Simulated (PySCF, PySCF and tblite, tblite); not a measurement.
# C₈H₃FN₂: telling isomers apart by computed NMR, part 2 of 3

PySCF and tblite. Atoms count from 0. Earlier steps stand in the parts before.

## 9. Shieldings, isomer C, conformer 1: PBE0/6-31G*

What the job is given:

```
{"job": {"xc": "PBE0", "basis": "6-31G*", "kind": "nmr", "pop": false}, "charge": 0, "multiplicity": 1}
N      3.584449    -1.320590    -0.079435
C      2.538872    -0.854722    -0.049744
C      1.247285    -0.273364    -0.013311
C      1.112507     1.113073     0.096996
C     -0.145037     1.683275     0.131840
C     -1.262384     0.869271     0.057154
F     -2.476373     1.429592     0.091978
C     -1.148214    -0.519836    -0.052957
C     -2.298945    -1.343049    -0.127143
N     -3.221338    -2.017924    -0.187011
C      0.122152    -1.088942    -0.088180
H      1.994328     1.732637     0.154596
H     -0.275494     2.750497     0.216173
H      0.227514    -2.160393    -0.173122
```

The log of the run:

```text
coarse grid: 13760 points
cycle   1  E = -515.3363362494  dE =  2.200e+00  |g| = 7.127e-01  |ddm| = 4.705e+00
cycle   2  E = -514.9371141218  dE =  3.992e-01  |g| = 1.518e+00  |ddm| = 2.263e+00
cycle   3  E = -515.4478246264  dE = -5.107e-01  |g| = 1.758e-01  |ddm| = 1.602e+00
cycle   4  E = -515.4532253655  dE = -5.401e-03  |g| = 8.082e-02  |ddm| = 2.035e-01
cycle   5  E = -515.4545408265  dE = -1.315e-03  |g| = 2.065e-02  |ddm| = 8.840e-02
cycle   6  E = -515.4546470960  dE = -1.063e-04  |g| = 5.452e-03  |ddm| = 2.711e-02
cycle   7  E = -515.4546548128  dE = -7.717e-06  |g| = 1.351e-03  |ddm| = 7.305e-03
final grid: 139368 points
cycle   8  E = -515.3736366514  dE = -3.783e-05  |g| = 6.264e-03  |ddm| = 3.445e-02
cycle   9  E = -515.3736326730  dE =  3.978e-06  |g| = 8.092e-03  |ddm| = 1.446e-02
cycle  10  E = -515.3736462858  dE = -1.361e-05  |g| = 1.436e-03  |ddm| = 8.942e-03
cycle  11  E = -515.3736466711  dE = -3.853e-07  |g| = 5.284e-04  |ddm| = 1.843e-03
cycle  12  E = -515.3736467279  dE = -5.679e-08  |g| = 1.446e-04  |ddm| = 5.338e-04
cycle  13  E = -515.3736467317  dE = -3.847e-09  |g| = 6.159e-05  |ddm| = 1.802e-04
cycle  14  E = -515.3736467327  dE = -9.545e-10  |g| = 1.584e-05  |ddm| = 7.749e-05
converged SCF energy = -515.3736467327

GIAO shielding tensors (ppm)
atom      isotropic    diamagn.    paramagn.     s11        s22        s33       span
  0 N      -12.771     343.277    -356.047   -153.083   -132.515    247.285    400.368
  1 C       89.127     258.098    -168.971    -18.299     -5.961    291.641    309.940
  2 C       90.711     255.555    -164.844      3.183     86.602    182.347    179.164
  3 C       63.275     257.254    -193.978    -30.826     39.659    180.992    211.818
  4 C       82.616     260.555    -177.939      7.348     60.227    180.272    172.924
  5 C       34.192     247.967    -213.775    -42.573     38.147    107.003    149.576
  6 F      281.335     468.983    -187.648    188.863    267.014    388.129    199.266
  7 C       95.515     259.428    -163.913     25.825     86.237    174.483    148.658
  8 C       92.566     257.740    -165.174    -10.470     -3.760    291.928    302.398
  9 N      -22.390     342.934    -365.325   -167.234   -140.724    240.787    408.021
 10 C       60.859     258.494    -197.635    -32.283     38.383    176.477    208.760
 11 H       24.517      28.118      -3.601     21.093     24.253     28.205      7.112
 12 H       25.242      28.177      -2.935     21.689     25.812     28.224      6.535
 13 H       24.448      29.708      -5.260     20.895     23.423     29.026      8.131
```

It took 36 s on 1 thread of Arm Neoverse N1, shared host.

This run: HOMO -8.09 eV, LUMO -2.17 eV; dipole 3.77 D.

## 10. Boltzmann average, isomer C: properties at PBE0/6-31G*

What the job is given:

```
{"job": {"study": "conf", "smiles": "N#Cc1ccc(F)c(C#N)c1", "search": {"seed": 4565, "n_embed": 45, "ff_keep": 10, "window": 2.5, "nmax": 6, "temps": [250, 298.15, 350], "t_ref": 298.15, "order": 0.002}, "level": {"nmr": {"xc": "PBE0", "basis": "6-31G*"}}, "kind": "conf"}, "charge": 0, "multiplicity": 1}
N      3.584449    -1.320590    -0.079435
C      2.538872    -0.854722    -0.049744
C      1.247285    -0.273364    -0.013311
C      1.112507     1.113073     0.096996
C     -0.145037     1.683275     0.131840
C     -1.262384     0.869271     0.057154
F     -2.476373     1.429592     0.091978
C     -1.148214    -0.519836    -0.052957
C     -2.298945    -1.343049    -0.127143
N     -3.221338    -2.017924    -0.187011
C      0.122152    -1.088942    -0.088180
H      1.994328     1.732637     0.154596
H     -0.275494     2.750497     0.216173
H      0.227514    -2.160393    -0.173122
```

The log of the run:

```text
conformer  sym    E(xTB)   E(DFT)   G(298.15 K)  weight  dipole/D
    1     Cs      0.000    0.000    0.000   1.0000    3.771

mean shielding (ppm) by class
class atoms           250 K   298.15 K      350 K
  0 N  0            -12.771    -12.771    -12.771
  1 C  1             89.127     89.127     89.127
  2 C  2             90.711     90.711     90.711
  3 C  3             63.275     63.275     63.275
  4 C  4             82.616     82.616     82.616
  5 C  5             34.192     34.192     34.192
  6 F  6            281.336    281.336    281.336
  7 C  7             95.515     95.515     95.515
  8 C  8             92.566     92.566     92.566
  9 N  9             -22.39     -22.39     -22.39
 10 C  10            60.859     60.859     60.859
 11 H  11            24.517     24.517     24.517
 12 H  12            25.242     25.242     25.242
 13 H  13            24.448     24.448     24.448
```

The search (ETKDG and KDG, MMFF94s, GFN2-xTB) embedded 45 structures, kept 1 distinct ones after the force field and 1 after xTB; 1 was carried on (window 2.5 kcal/mol at the search's own energies). Energies: PBE0/6-31G* with D3(BJ).

The conformers at 298 K:

| no. | group | mirror pair | ΔE xTB | ΔE DFT | ΔG | weight (%) | μ (D) | A, B, C (GHz) |
| --- | --- | --- | --- | --- | --- | --- | --- | --- |
| 1 | Cs | no | 0.00 | 0.00 | 0.00 | 100.0 | 3.77 | 2.13, 0.78, 0.57 |

Energies in kcal/mol. ΔG holds xTB vibrations and rotation, symmetry numbers and mirror pairs.

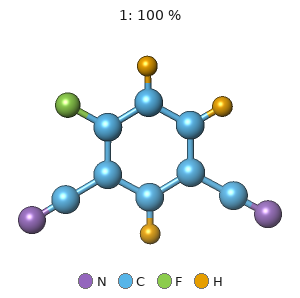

The one conformer.

Shifts against references run at the same level (1H TMS 32.41, 13C TMS 196.4, 15N NH3 261.4, 19F CFCl3 192.5 ppm of shielding), by class of atoms, at 298 K:

| atoms | environment | average |
| --- | --- | --- |
| C5 | aromatic carbon bearing fluorine | 162.2 |
| C10 | aromatic CH | 135.5 |
| C3 | aromatic CH | 133.1 |
| C4 | aromatic CH | 113.8 |
| C1 | nitrile carbon | 107.3 |
| C2 | substituted aromatic carbon | 105.7 |
| C8 | nitrile carbon | 103.8 |
| C7 | substituted aromatic carbon | 100.9 |
| H13 | hydrogen on an aromatic CH | 7.96 |
| H11 | hydrogen on an aromatic CH | 7.89 |
| H12 | hydrogen on an aromatic CH | 7.17 |
| N9 | nitrile nitrogen | 283.8 |
| N0 | nitrile nitrogen | 274.2 |
| F6 | aryl fluorine | -88.8 |

Effective distances for nuclear Overhauser effects, ⟨r⁻⁶⟩^(−1/6) over all pairs of two classes (Å): H11···H12 2.49.

## 11. GFN2-xTB relaxation, isomer D, conformer 1

What the job is given:

```
{"job": {"xc": "GFN2-xTB", "basis": "xTB", "kind": "relax"}, "charge": 0, "multiplicity": 1}
N      3.891500    -0.880000    -0.433200
C      2.752800    -0.620400    -0.316000
C      1.375900    -0.318500    -0.145800
C      0.547700    -1.123600     0.634100
C     -0.810900    -0.831500     0.804400
C     -1.360800     0.289700     0.156700
C     -2.741900     0.608500     0.308000
N     -3.865200     0.836800     0.460900
C     -0.527800     1.092300    -0.624900
F     -1.035400     2.172500    -1.242700
C      0.817900     0.801300    -0.787100
H      0.958400    -2.009100     1.145800
H     -1.440000    -1.471400     1.425700
H      1.437100     1.452900    -1.408400
```

The log of the run:

```text
step      E/eV     max force
  0    -792.84943    3.365
  1    -792.56844   11.040
  2    -792.92634    1.044
  3    -792.93350    1.056
  4    -792.94281    0.688
  5    -792.94984    0.460
  6    -792.95200    0.093
  7    -792.95283    0.093
  8    -792.95369    0.126
  9    -792.95445    0.101
 10    -792.95472    0.034
 11    -792.95472    0.034
 12    -792.95475    0.072
 13    -792.95482    0.029
 14    -792.95487    0.020
 15    -792.95490    0.016
 16    -792.95493    0.012
 17    -792.95494    0.014
 18    -792.95494    0.043
 19    -792.95495    0.010
 20    -792.95496    0.011
 21    -792.95497    0.005
 22    -792.95497    0.006
 23    -792.95498    0.008
 24    -792.95498    0.007
 25    -792.95499    0.007
 26    -792.95499    0.007
 27    -792.95500    0.010
 28    -792.95501    0.007
 29    -792.95501    0.004
 30    -792.95501    0.004
 31    -792.95501    0.004
```

Gain 0.106 eV; displacement 0.03 Å root mean square.

## 12. Shieldings, isomer D, conformer 1: PBE0/6-31G*

What the job is given:

```
{"job": {"xc": "PBE0", "basis": "6-31G*", "kind": "nmr", "pop": false}, "charge": 0, "multiplicity": 1}
N      3.834869    -0.875727    -0.424764
C      2.725136    -0.621106    -0.302858
C      1.351485    -0.312013    -0.147824
C      0.540827    -1.128951     0.643988
C     -0.796461    -0.829193     0.795396
C     -1.346581     0.287658     0.161293
C     -2.720144     0.591461     0.319947
N     -3.832714     0.823160     0.458370
C     -0.518865     1.092517    -0.627336
F     -1.031759     2.165427    -1.241703
C      0.821380     0.806514    -0.789597
H      0.967330    -1.991121     1.133038
H     -1.433607    -1.452602     1.404009
H      1.438427     1.443505    -1.404124
```

The log of the run:

```text
coarse grid: 13760 points
cycle   1  E = -515.3381946276  dE =  2.197e+00  |g| = 7.064e-01  |ddm| = 4.703e+00
cycle   2  E = -514.9601708202  dE =  3.780e-01  |g| = 1.491e+00  |ddm| = 2.182e+00
cycle   3  E = -515.4468406405  dE = -4.867e-01  |g| = 1.691e-01  |ddm| = 1.532e+00
cycle   4  E = -515.4518896371  dE = -5.049e-03  |g| = 7.632e-02  |ddm| = 1.914e-01
cycle   5  E = -515.4530419720  dE = -1.152e-03  |g| = 1.997e-02  |ddm| = 8.396e-02
cycle   6  E = -515.4531405125  dE = -9.854e-05  |g| = 6.005e-03  |ddm| = 2.692e-02
cycle   7  E = -515.4531497097  dE = -9.197e-06  |g| = 1.509e-03  |ddm| = 7.392e-03
final grid: 139368 points
cycle   8  E = -515.3729480175  dE = -3.460e-05  |g| = 6.593e-03  |ddm| = 2.640e-02
cycle   9  E = -515.3729392191  dE =  8.798e-06  |g| = 9.554e-03  |ddm| = 1.595e-02
cycle  10  E = -515.3729577208  dE = -1.850e-05  |g| = 2.345e-03  |ddm| = 1.032e-02
cycle  11  E = -515.3729588259  dE = -1.105e-06  |g| = 8.413e-04  |ddm| = 2.597e-03
cycle  12  E = -515.3729589725  dE = -1.467e-07  |g| = 9.819e-05  |ddm| = 7.855e-04
cycle  13  E = -515.3729589739  dE = -1.348e-09  |g| = 5.674e-05  |ddm| = 1.477e-04
cycle  14  E = -515.3729589747  dE = -8.339e-10  |g| = 1.631e-05  |ddm| = 7.611e-05
converged SCF energy = -515.3729589747

GIAO shielding tensors (ppm)
atom      isotropic    diamagn.    paramagn.     s11        s22        s33       span
  0 N      -18.374     342.764    -361.137   -149.370   -144.275    238.525    387.895
  1 C       88.823     257.966    -169.142    -18.700     -7.004    292.174    310.874
  2 C       82.605     255.914    -173.309     -8.207     78.406    177.618    185.825
  3 C       72.952     257.509    -184.557    -19.542     52.251    186.147    205.689
  4 C       65.715     257.463    -191.748    -27.144     44.150    180.139    207.282
  5 C       93.577     259.358    -165.781     21.661     84.682    174.389    152.727
  6 C       91.866     257.559    -165.692    -11.735     -4.485    291.819    303.554
  7 N      -25.305     342.728    -368.034   -165.766   -144.412    234.262    400.028
  8 C       36.020     248.053    -212.033    -39.433     39.866    107.627    147.060
  9 F      288.668     469.525    -180.857    198.508    280.736    386.760    188.253
 10 C       78.851     260.566    -181.715      3.142     56.414    176.996    173.854
 11 H       24.894      28.626      -3.733     21.330     24.902     28.449      7.119
 12 H       24.632      28.615      -3.983     21.083     24.433     28.380      7.297
 13 H       25.077      29.023      -3.947     21.453     24.865     28.912      7.458
```

Run time: 36 s. Hardware: 1 thread of Arm Neoverse N1, shared host.

Key values: HOMO -8.14 eV, LUMO -2.59 eV; dipole 1.20 D.

## 13. Averages, isomer D: properties at PBE0/6-31G*

What the job is given:

```
{"job": {"study": "conf", "smiles": "N#Cc1ccc(C#N)c(F)c1", "search": {"seed": 4565, "n_embed": 45, "ff_keep": 10, "window": 2.5, "nmax": 6, "temps": [250, 298.15, 350], "t_ref": 298.15, "order": 0.002}, "level": {"nmr": {"xc": "PBE0", "basis": "6-31G*"}}, "kind": "conf"}, "charge": 0, "multiplicity": 1}
N      3.834869    -0.875727    -0.424764
C      2.725136    -0.621106    -0.302858
C      1.351485    -0.312013    -0.147824
C      0.540827    -1.128951     0.643988
C     -0.796461    -0.829193     0.795396
C     -1.346581     0.287658     0.161293
C     -2.720144     0.591461     0.319947
N     -3.832714     0.823160     0.458370
C     -0.518865     1.092517    -0.627336
F     -1.031759     2.165427    -1.241703
C      0.821380     0.806514    -0.789597
H      0.967330    -1.991121     1.133038
H     -1.433607    -1.452602     1.404009
H      1.438427     1.443505    -1.404124
```

The log of the run:

```text
conformer  sym    E(xTB)   E(DFT)   G(298.15 K)  weight  dipole/D
    1     Cs      0.000    0.000    0.000   1.0000    1.202

mean shielding (ppm) by class
class atoms           250 K   298.15 K      350 K
  0 N  0            -18.374    -18.374    -18.374
  1 C  1             88.823     88.823     88.823
  2 C  2             82.605     82.605     82.605
  3 C  3             72.952     72.952     72.952
  4 C  4             65.715     65.715     65.715
  5 C  5             93.577     93.577     93.577
  6 C  6             91.867     91.867     91.867
  7 N  7            -25.305    -25.305    -25.305
  8 C  8              36.02      36.02      36.02
  9 F  9            288.668    288.668    288.668
 10 C  10            78.851     78.851     78.851
 11 H  11            24.893     24.893     24.893
 12 H  12            24.632     24.632     24.632
 13 H  13            25.077     25.077     25.077
```

The search (ETKDG and KDG, MMFF94s, GFN2-xTB) embedded 45 structures, kept 1 distinct ones after the force field and 1 after xTB; 1 was carried on (window 2.5 kcal/mol at the search's own energies). Energies: PBE0/6-31G* with D3(BJ).

Conformer by conformer (298 K):

| no. | group | mirror pair | ΔE xTB | ΔE DFT | ΔG | weight (%) | μ (D) | A, B, C (GHz) |
| --- | --- | --- | --- | --- | --- | --- | --- | --- |
| 1 | Cs | no | 0.00 | 0.00 | 0.00 | 100.0 | 1.20 | 2.91, 0.69, 0.56 |

Energies in kcal/mol. ΔG holds xTB vibrations and rotation, symmetry numbers and mirror pairs.

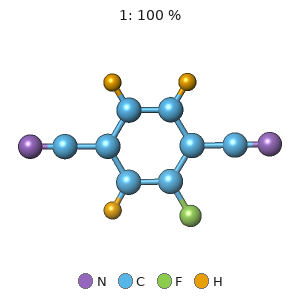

The one conformer.

Shifts against references run at the same level (1H TMS 32.41, 13C TMS 196.4, 15N NH3 261.4, 19F CFCl3 192.5 ppm of shielding), by class of atoms, at 298 K:

| atoms | environment | average |
| --- | --- | --- |
| C8 | aromatic carbon bearing fluorine | 160.4 |
| C4 | aromatic CH | 130.7 |
| C3 | aromatic CH | 123.4 |
| C10 | aromatic CH | 117.5 |
| C2 | substituted aromatic carbon | 113.8 |
| C1 | nitrile carbon | 107.6 |
| C6 | nitrile carbon | 104.5 |
| C5 | substituted aromatic carbon | 102.8 |
| H12 | hydrogen on an aromatic CH | 7.78 |
| H11 | hydrogen on an aromatic CH | 7.52 |
| H13 | hydrogen on an aromatic CH | 7.33 |
| N7 | nitrile nitrogen | 286.7 |
| N0 | nitrile nitrogen | 279.8 |
| F9 | aryl fluorine | -96.1 |

Effective distances for nuclear Overhauser effects, ⟨r⁻⁶⟩^(−1/6) over all pairs of two classes (Å): H11···H12 2.48.

## 14. GFN2-xTB relaxation, isomer E, conformer 1

What the job is given:

```
{"job": {"xc": "GFN2-xTB", "basis": "xTB", "kind": "relax"}, "charge": 0, "multiplicity": 1}
N      3.202900    -1.590000    -0.050000
C      2.125000    -1.122700    -0.045700
C      0.809500    -0.591600    -0.017500
C     -0.288000    -1.469500    -0.067400
C     -1.598600    -0.996200    -0.038400
C     -1.832200     0.377000     0.002600
C     -0.747200     1.261000     0.039200
F     -0.994600     2.578300     0.096000
C      0.572800     0.789800     0.031700
C      1.635000     1.739800     0.075200
N      2.514200     2.496500     0.101300
H     -0.121900    -2.556500    -0.097200
H     -2.441100    -1.686300    -0.065400
H     -2.836300     0.769900     0.013400
```

The log of the run:

```text
step      E/eV     max force
  0    -792.80571    3.484
  1    -792.46560   11.503
  2    -792.89224    1.090
  3    -792.89932    1.031
  4    -792.90888    0.734
  5    -792.91516    0.428
  6    -792.91732    0.086
  7    -792.91792    0.076
  8    -792.91857    0.087
  9    -792.91914    0.061
 10    -792.91937    0.044
 11    -792.91946    0.041
 12    -792.91956    0.036
 13    -792.91956    0.036
 14    -792.91959    0.071
 15    -792.91969    0.040
 16    -792.91980    0.033
 17    -792.91991    0.034
 18    -792.92006    0.036
 19    -792.92022    0.050
 20    -792.92033    0.174
 21    -792.92061    0.053
 22    -792.92080    0.071
 23    -792.92093    0.043
 24    -792.92101    0.031
 25    -792.92110    0.029
 26    -792.92115    0.025
 27    -792.92117    0.010
 28    -792.92117    0.007
 29    -792.92118    0.013
 30    -792.92119    0.019
 31    -792.92121    0.016
 32    -792.92121    0.008
 33    -792.92122    0.007
 34    -792.92122    0.009
 35    -792.92123    0.008
 36    -792.92123    0.003
```

Gain 0.116 eV; displacement 0.03 Å root mean square.

## 15. Shieldings, isomer E, conformer 1: PBE0/6-31G*

What the job is given:

```
{"job": {"xc": "PBE0", "basis": "6-31G*", "kind": "nmr", "pop": false}, "charge": 0, "multiplicity": 1}
N      3.170031    -1.521654    -0.050357
C      2.109017    -1.091791    -0.036640
C      0.783503    -0.591920    -0.021645
C     -0.291564    -1.475568    -0.058087
C     -1.587674    -0.989921    -0.043957
C     -1.827239     0.374027     0.006709
C     -0.756890     1.250476     0.043191
F     -0.995822     2.566835     0.092144
C      0.561511     0.795512     0.030597
C      1.651386     1.698293     0.068488
N      2.531607     2.429241     0.099460
H     -0.099801    -2.536867    -0.098017
H     -2.418526    -1.677403    -0.072101
H     -2.830218     0.770268     0.018050
```

The log of the run:

```text
coarse grid: 13760 points
cycle   1  E = -515.3258172454  dE =  2.212e+00  |g| = 7.338e-01  |ddm| = 4.743e+00
cycle   2  E = -514.8433560226  dE =  4.825e-01  |g| = 1.649e+00  |ddm| = 2.463e+00
cycle   3  E = -515.4425094888  dE = -5.992e-01  |g| = 1.904e-01  |ddm| = 1.777e+00
cycle   4  E = -515.4489661232  dE = -6.457e-03  |g| = 8.241e-02  |ddm| = 2.238e-01
cycle   5  E = -515.4502892666  dE = -1.323e-03  |g| = 2.258e-02  |ddm| = 9.283e-02
cycle   6  E = -515.4504146894  dE = -1.254e-04  |g| = 7.198e-03  |ddm| = 2.949e-02
cycle   7  E = -515.4504267610  dE = -1.207e-05  |g| = 2.494e-03  |ddm| = 8.602e-03
cycle   8  E = -515.4504279511  dE = -1.190e-06  |g| = 9.796e-04  |ddm| = 2.979e-03
final grid: 139368 points
cycle   9  E = -515.3698924091  dE = -3.673e-05  |g| = 7.078e-03  |ddm| = 3.559e-02
cycle  10  E = -515.3698848407  dE =  7.568e-06  |g| = 9.806e-03  |ddm| = 1.741e-02
cycle  11  E = -515.3699037817  dE = -1.894e-05  |g| = 1.884e-03  |ddm| = 1.086e-02
cycle  12  E = -515.3699044521  dE = -6.704e-07  |g| = 7.722e-04  |ddm| = 2.388e-03
cycle  13  E = -515.3699045773  dE = -1.252e-07  |g| = 1.107e-04  |ddm| = 7.616e-04
cycle  14  E = -515.3699045787  dE = -1.437e-09  |g| = 7.452e-05  |ddm| = 1.659e-04
cycle  15  E = -515.3699045799  dE = -1.206e-09  |g| = 2.791e-05  |ddm| = 8.794e-05
cycle  16  E = -515.3699045801  dE = -1.503e-10  |g| = 1.021e-05  |ddm| = 3.014e-05
converged SCF energy = -515.3699045801

GIAO shielding tensors (ppm)
atom      isotropic    diamagn.    paramagn.     s11        s22        s33       span
  0 N      -23.087     343.783    -366.870   -159.201   -146.781    236.721    395.922
  1 C       90.301     259.239    -168.939    -15.355     -5.311    291.568    306.924
  2 C       80.614     253.291    -172.677     -8.620     77.964    172.497    181.116
  3 C       71.880     258.044    -186.163    -21.103     51.422    185.322    206.424
  4 C       68.466     257.270    -188.804    -25.374     44.994    185.777    211.151
  5 C       80.525     260.340    -179.815      3.387     58.005    180.185    176.798
  6 C       35.663     247.547    -211.883    -40.179     39.644    107.525    147.703
  7 F      287.568     469.419    -181.851    197.431    280.900    384.372    186.941
  8 C       92.645     257.779    -165.135     23.036     83.652    171.246    148.210
  9 C       93.526     258.817    -165.291     -8.345     -2.547    291.470    299.816
 10 N      -30.583     343.626    -374.208   -175.438   -147.319    231.008    406.447
 11 H       24.853      28.566      -3.714     21.276     24.629     28.653      7.377
 12 H       24.717      27.690      -2.973     21.288     25.418     27.446      6.158
 13 H       25.148      28.042      -2.894     21.740     25.431     28.274      6.534
```

It took 38 s on 1 thread of Arm Neoverse N1, shared host.

This run: HOMO -8.20 eV, LUMO -2.43 eV; dipole 7.07 D.

(Part 2 of 3 ends here.)
